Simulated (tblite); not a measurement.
# C3H3O2 (charge +1): geometry relaxation (part 1 of 2)

The run: geometry relaxation of C3H3O2, charge +1, SMILES O=CCC#[O+]. Method and program: GFN2-xTB geometry optimisation, gas phase (tblite 0.8.0).

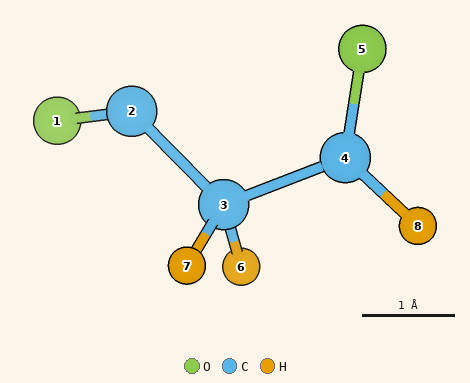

The starting structure (ball-and-stick view, seen at a tilt; atoms are numbered from 1 in the order of the input). Bond lengths as drawn: C–C 1.47 to 1.52 Å, C–H 1.09 to 1.11 Å and C–O 1.22 to 1.24 Å.

The input:
```
{"job": {"kind": "relax", "xc": "GFN2-xTB", "basis": "xTB"}, "charge": 1, "multiplicity": 1}
O      2.240100    -0.746700    -0.191400
C      1.166800    -0.452800     0.308900
C      0.142600     0.378900    -0.337300
C     -1.299300     0.032800    -0.026200
O     -1.615200    -0.775200     0.853600
H      0.275300     0.391800    -1.439700
H      0.271300     1.441600    -0.025700
H     -2.061800     0.562000    -0.606500
```

The first line tells a small driver script what to run in tblite; the rest is the geometry in Å.

Launched with:
```bash
OMP_NUM_THREADS=1 python <driver script> task.json out
```

The program's output:
```
step      E/eV     max force
  0    -420.47806    9.914
  1    -419.81769   27.411
  2    -421.64719    6.188
  3    -421.89017    5.285
  4    -422.28944    3.594
  5    -422.47854    1.343
  6    -422.53176    0.882
  7    -422.58177    0.669
  8    -422.60975    0.536
  9    -422.63677    0.844
 10    -422.65489    0.468
 11    -422.67597    0.455
 12    -422.68816    0.656
 13    -422.70356    0.787
 14    -422.71458    0.709
 15    -422.72412    0.407
 16    -422.72979    0.243
 17    -422.73495    0.270
 18    -422.74126    0.344
 19    -422.74740    0.278
 20    -422.75134    0.388
 21    -422.75311    0.238
 22    -422.75458    0.157
 23    -422.75568    0.119
 24    -422.75733    0.107
 25    -422.75791    0.118
 26    -422.75846    0.092
 27    -422.75885    0.063
 28    -422.75938    0.050
 29    -422.75970    0.048
 30    -422.75987    0.036
 31    -422.75995    0.028
 32    -422.76000    0.016
 33    -422.76002    0.011
 34    -422.76003    0.006
```

Trajectory as extended XYZ (Å, eV, eV/Å), 35 frames, from step=0 to step=34:
```
8
Properties=species:S:1:pos:R:3:forces:R:3 step=0 energy=-420.47806
O     2.2401   -0.7467   -0.1914   -6.3740   0.6310   4.9650
C     1.1668   -0.4528    0.3089    6.9110   0.2000  -7.1060
C     0.1426    0.3789   -0.3373   -0.5820  -0.0480   1.4660
C    -1.2993    0.0328   -0.0262   -1.3470  -2.7720   3.2380
O    -1.6152   -0.7752    0.8536    0.9490   2.4980  -2.7560
H     0.2753    0.3918   -1.4397    0.3650  -0.3340   0.1770
H     0.2713    1.4416   -0.0257    0.0470  -0.2650   0.2360
H    -2.0618    0.5620   -0.6065    0.0320   0.0900  -0.2200
8
Properties=species:S:1:pos:R:3:forces:R:3 step=1 energy=-419.81769
O     2.1491   -0.7377   -0.1205   24.8560  -9.4690  -6.6240
C     1.2655   -0.4500    0.2074  -24.8010  10.4790   4.5840
C     0.1343    0.3782   -0.3164    0.5970   0.0190   0.5230
C    -1.3185   -0.0068    0.0200    0.5620   4.5100  -4.7030
O    -1.6016   -0.7395    0.8142   -1.7450  -4.7210   5.0210
H     0.2805    0.3870   -1.4371    0.0070  -0.3420   0.8110
H     0.2719    1.4378   -0.0223   -0.0190  -0.3400   0.3000
H    -2.0613    0.5633   -0.6097    0.5430  -0.1350   0.0880
8
Properties=species:S:1:pos:R:3:forces:R:3 step=2 energy=-421.64719
O     2.2339   -0.7769   -0.1306   -3.4090   0.2030   2.9370
C     1.1830   -0.4032    0.2004    4.3390   0.0660  -4.4120
C     0.1347    0.3781   -0.3085    0.5020   0.4200   0.0240
C    -1.3212    0.0025    0.0117   -0.7110   1.8760  -1.8600
O    -1.6057   -0.7507    0.8258   -0.8750  -2.1710   2.3070
H     0.2819    0.3842   -1.4329   -0.0930  -0.2490   0.6530
H     0.2720    1.4353   -0.0201   -0.1440  -0.0450   0.3300
H    -2.0588    0.5630   -0.6101    0.3900  -0.1010   0.0220
8
Properties=species:S:1:pos:R:3:forces:R:3 step=3 energy=-421.89017
O     2.2320   -0.7927   -0.0996   -1.8000  -0.0990   1.9770
C     1.1977   -0.3808    0.1434    3.0160  -0.1900  -2.7170
C     0.1416    0.3835   -0.3052   -0.5230   0.5620  -0.4120
C    -1.3310    0.0322   -0.0176   -0.9980  -3.4550   3.8730
O    -1.6193   -0.7851    0.8622    0.7980   2.7950  -3.0460
H     0.2812    0.3799   -1.4226   -0.1240  -0.1080   0.3520
H     0.2702    1.4337   -0.0149   -0.0520   0.1970   0.3520
H    -2.0526    0.5616   -0.6099   -0.3170   0.2970  -0.3790
8
Properties=species:S:1:pos:R:3:forces:R:3 step=4 energy=-422.28944
O     2.2407   -0.8187   -0.0595   -1.8700   0.2190   1.2980
C     1.2124   -0.3508    0.0710    3.2160  -0.8870  -1.3380
C     0.1399    0.3934   -0.3045   -0.5410   0.5820  -0.6920
C    -1.3502    0.0135    0.0067   -0.4030  -1.4680   1.6540
O    -1.6199   -0.7778    0.8533    0.1330   0.9960  -1.0900
H     0.2800    0.3747   -1.4103   -0.3090   0.0740  -0.0300
H     0.2685    1.4339   -0.0067   -0.1120   0.3650   0.3490
H    -2.0515    0.5640   -0.6145   -0.1140   0.1190  -0.1530
8
Properties=species:S:1:pos:R:3:forces:R:3 step=5 energy=-422.47854
O     2.2505   -0.8495   -0.0150   -1.1650   0.1660   0.5980
C     1.2494   -0.3302   -0.0007    1.2530  -0.2490  -0.3730
C     0.1296    0.4134   -0.3182    0.7120  -0.2980  -0.0870
C    -1.3691   -0.0053    0.0317    0.2110   0.7070  -0.7880
O    -1.6267   -0.7767    0.8510   -0.4280  -0.8710   0.9280
H     0.2716    0.3723   -1.4015   -0.4710   0.2690  -0.6570
H     0.2643    1.4417    0.0077   -0.1500   0.3670   0.2540
H    -2.0498    0.5666   -0.6193    0.0370  -0.0910   0.1250
8
Properties=species:S:1:pos:R:3:forces:R:3 step=6 energy=-422.53176
O     2.2496   -0.8620    0.0051   -0.7840   0.0830   0.3950
C     1.2648   -0.3205   -0.0279    0.8250  -0.2510   0.0320
C     0.1377    0.4143   -0.3225    0.5250  -0.0490  -0.1130
C    -1.3729   -0.0067    0.0344    0.2000   0.1450  -0.2440
O    -1.6332   -0.7839    0.8581   -0.1830  -0.2480   0.2800
H     0.2624    0.3752   -1.4079   -0.4940   0.3250  -0.6490
H     0.2610    1.4491    0.0159   -0.1470   0.1050   0.1320
H    -2.0495    0.5667   -0.6196    0.0580  -0.1100   0.1680
8
Properties=species:S:1:pos:R:3:forces:R:3 step=7 energy=-422.58177
O     2.2451   -0.8794    0.0327    0.1600  -0.3400   0.2810
C     1.2882   -0.3113   -0.0535   -0.2410   0.1550   0.2500
C     0.1556    0.4176   -0.3312    0.2140   0.1290  -0.2780
C    -1.3736   -0.0119    0.0393    0.2090  -0.1950   0.0870
O    -1.6423   -0.7908    0.8654    0.0860   0.1980  -0.1870
H     0.2409    0.3858   -1.4283   -0.4530   0.3610  -0.3350
H     0.2540    1.4578    0.0276   -0.1000  -0.1800  -0.0210
H    -2.0480    0.5645   -0.6164    0.1260  -0.1290   0.2030
8
Properties=species:S:1:pos:R:3:forces:R:3 step=8 energy=-422.60975
O     2.2423   -0.8994    0.0621   -0.2280  -0.0050   0.1130
C     1.3048   -0.3008   -0.0731    0.1090  -0.2300   0.4680
C     0.1723    0.4228   -0.3436   -0.0820   0.2010  -0.3730
C    -1.3710   -0.0181    0.0433    0.2080  -0.2420   0.1320
O    -1.6479   -0.7940    0.8690    0.2570   0.2900  -0.2870
H     0.2165    0.4002   -1.4481   -0.3720   0.3710  -0.1080
H     0.2469    1.4611    0.0363   -0.0480  -0.2820  -0.1200
H    -2.0441    0.5605   -0.6103    0.1550  -0.1030   0.1750
8
Properties=species:S:1:pos:R:3:forces:R:3 step=9 energy=-422.63677
O     2.2340   -0.9164    0.0883    0.4230  -0.3730   0.2250
C     1.3206   -0.2986   -0.0720   -0.7860   0.2820   0.1220
C     0.1907    0.4290   -0.3644   -0.2680   0.0670  -0.2350
C    -1.3603   -0.0248    0.0445    0.1830  -0.2040   0.1250
O    -1.6493   -0.7948    0.8707    0.4350   0.2640  -0.2780
H     0.1827    0.4241   -1.4740   -0.1660   0.3080   0.1630
H     0.2387    1.4599    0.0422    0.0290  -0.3140  -0.2000
H    -2.0373    0.5539   -0.5997    0.1500  -0.0300   0.0770
8
Properties=species:S:1:pos:R:3:forces:R:3 step=10 energy=-422.65489
O     2.2290   -0.9287    0.1078   -0.1720   0.0650   0.1250
C     1.3223   -0.2954   -0.0707   -0.2500  -0.1290   0.0900
C     0.1965    0.4325   -0.3788   -0.3060  -0.0500  -0.0910
C    -1.3510   -0.0286    0.0438    0.1680  -0.0630   0.0030
O    -1.6432   -0.7934    0.8698    0.4520   0.0770  -0.0930
H     0.1622    0.4422   -1.4855   -0.0530   0.2570   0.1620
H     0.2348    1.4541    0.0416    0.0560  -0.1900  -0.1840
H    -2.0308    0.5496   -0.5925    0.1050   0.0330  -0.0110
8
Properties=species:S:1:pos:R:3:forces:R:3 step=11 energy=-422.67597
O     2.2188   -0.9332    0.1210   -0.2660   0.1040   0.2140
C     1.3106   -0.3002   -0.0526   -0.1400  -0.1270  -0.2650
C     0.1943    0.4320   -0.3936   -0.2320  -0.2180   0.1650
C    -1.3340   -0.0304    0.0384    0.0940   0.1090  -0.1280
O    -1.6243   -0.7900    0.8667    0.3810  -0.1870   0.1640
H     0.1431    0.4664   -1.4928    0.0800   0.1480   0.0350
H     0.2335    1.4419    0.0334    0.0640   0.0750  -0.0750
H    -2.0220    0.5458   -0.5850    0.0200   0.0950  -0.1100
8
Properties=species:S:1:pos:R:3:forces:R:3 step=12 energy=-422.68816
O     2.2111   -0.9351    0.1319   -0.5630   0.2900   0.1710
C     1.2997   -0.3038   -0.0482    0.2490  -0.3450  -0.2800
C     0.1878    0.4287   -0.3986   -0.1460  -0.1580   0.1470
C    -1.3238   -0.0308    0.0348   -0.0060   0.1120  -0.1060
O    -1.6067   -0.7902    0.8665    0.3050  -0.2330   0.2020
H     0.1345    0.4818   -1.4954    0.1200   0.0860  -0.0160
H     0.2340    1.4362    0.0275    0.0610   0.1700  -0.0120
H    -2.0169    0.5456   -0.5830   -0.0200   0.0780  -0.1070
8
Properties=species:S:1:pos:R:3:forces:R:3 step=13 energy=-422.70356
O     2.1969   -0.9374    0.1521   -0.6970   0.3500   0.1060
C     1.2851   -0.3117   -0.0495    0.4810  -0.4150  -0.2340
C     0.1772    0.4232   -0.4049    0.0360   0.0370   0.0240
C    -1.3109   -0.0320    0.0308   -0.1450   0.0430  -0.0100
O    -1.5766   -0.7937    0.8688    0.1740  -0.1950   0.1460
H     0.1228    0.5059   -1.5003    0.1570   0.0030  -0.0250
H     0.2353    1.4318    0.0205    0.0630   0.1700   0.0360
H    -2.0099    0.5463   -0.5818   -0.0680   0.0070  -0.0410
8
Properties=species:S:1:pos:R:3:forces:R:3 step=14 energy=-422.71458
O     2.1831   -0.9409    0.1730   -0.6430   0.2980   0.0250
C     1.2777   -0.3180   -0.0599    0.4480  -0.3290  -0.1110
C     0.1721    0.4219   -0.4116    0.1410   0.1750  -0.0840
C    -1.3049   -0.0345    0.0303   -0.1610  -0.0310   0.0690
O    -1.5526   -0.7997    0.8728    0.0770  -0.1000   0.0390
H     0.1137    0.5251   -1.5057    0.1660  -0.0390  -0.0110
H     0.2363    1.4320    0.0178    0.0740   0.0930   0.0350
H    -2.0056    0.5465   -0.5811   -0.1020  -0.0650   0.0380
8
Properties=species:S:1:pos:R:3:forces:R:3 step=15 energy=-422.72412
O     2.1674   -0.9448    0.1940   -0.3910   0.1120  -0.0180
C     1.2740   -0.3235   -0.0748    0.1900  -0.0860   0.0020
C     0.1720    0.4252   -0.4200    0.1360   0.2110  -0.1180
C    -1.3033   -0.0383    0.0324   -0.0650  -0.0700   0.0950
O    -1.5316   -0.8076    0.8777    0.0060   0.0040  -0.0700
H     0.1071    0.5415   -1.5117    0.1560  -0.0490  -0.0210
H     0.2381    1.4345    0.0176    0.0920   0.0080   0.0140
H    -2.0038    0.5452   -0.5795   -0.1240  -0.1290   0.1160
8
Properties=species:S:1:pos:R:3:forces:R:3 step=16 energy=-422.72979
O     2.1539   -0.9486    0.2086   -0.1640  -0.0480  -0.0180
C     1.2725   -0.3254   -0.0858   -0.0290   0.1060   0.0510
C     0.1754    0.4311   -0.4280    0.0510   0.1500  -0.0850
C    -1.3028   -0.0417    0.0350    0.0350  -0.0450   0.0510
O    -1.5191   -0.8135    0.8806   -0.0130   0.0360  -0.0970
H     0.1042    0.5519   -1.5174    0.1420  -0.0380  -0.0430
H     0.2405    1.4369    0.0186    0.1040  -0.0120  -0.0040
H    -2.0048    0.5417   -0.5760   -0.1260  -0.1490   0.1450
8
Properties=species:S:1:pos:R:3:forces:R:3 step=17 energy=-422.73495
O     2.1374   -0.9537    0.2233   -0.0090  -0.1530  -0.0170
C     1.2696   -0.3253   -0.0945   -0.1450   0.2120   0.0830
C     0.1794    0.4389   -0.4378   -0.0460   0.0640  -0.0300
C    -1.3003   -0.0451    0.0373    0.1000  -0.0050  -0.0090
O    -1.5062   -0.8192    0.8823   -0.0070   0.0320  -0.0840
H     0.1030    0.5626   -1.5247    0.1250  -0.0220  -0.0650
H     0.2448    1.4389    0.0191    0.1040   0.0120  -0.0170
H    -2.0078    0.5352   -0.5694   -0.1220  -0.1390   0.1390
8
Properties=species:S:1:pos:R:3:forces:R:3 step=18 energy=-422.74126
O     2.1130   -0.9611    0.2404    0.1260  -0.2390  -0.0070
C     1.2630   -0.3232   -0.1017   -0.2020   0.2620   0.0940
C     0.1825    0.4496   -0.4504   -0.1300  -0.0260   0.0400
C    -1.2945   -0.0487    0.0391    0.1220   0.0320  -0.0630
O    -1.4881   -0.8264    0.8829    0.0150   0.0100  -0.0510
H     0.1053    0.5763   -1.5352    0.0930  -0.0030  -0.0840
H     0.2531    1.4418    0.0186    0.0840   0.0640  -0.0310
H    -2.0145    0.5240   -0.5581   -0.1090  -0.1010   0.1020
8
Properties=species:S:1:pos:R:3:forces:R:3 step=19 energy=-422.74740
O     2.0849   -0.9704    0.2565    0.1530  -0.2320  -0.0160
C     1.2535   -0.3190   -0.1049   -0.1390   0.1880   0.1030
C     0.1826    0.4609   -0.4627   -0.1450  -0.0670   0.0850
C    -1.2861   -0.0517    0.0393    0.0790   0.0440  -0.0840
O    -1.4671   -0.8336    0.8821    0.0460  -0.0130  -0.0160
H     0.1119    0.5903   -1.5475    0.0510   0.0120  -0.0660
H     0.2646    1.4462    0.0165    0.0370   0.1150  -0.0510
H    -2.0246    0.5097   -0.5437   -0.0820  -0.0470   0.0440
```

Time and hardware: the GFN2-xTB geometry optimisation behind this (8 atoms in its input) took 0.13 s of wall time on one thread of Intel Xeon at 2.6 GHz. The host was shared with other jobs.
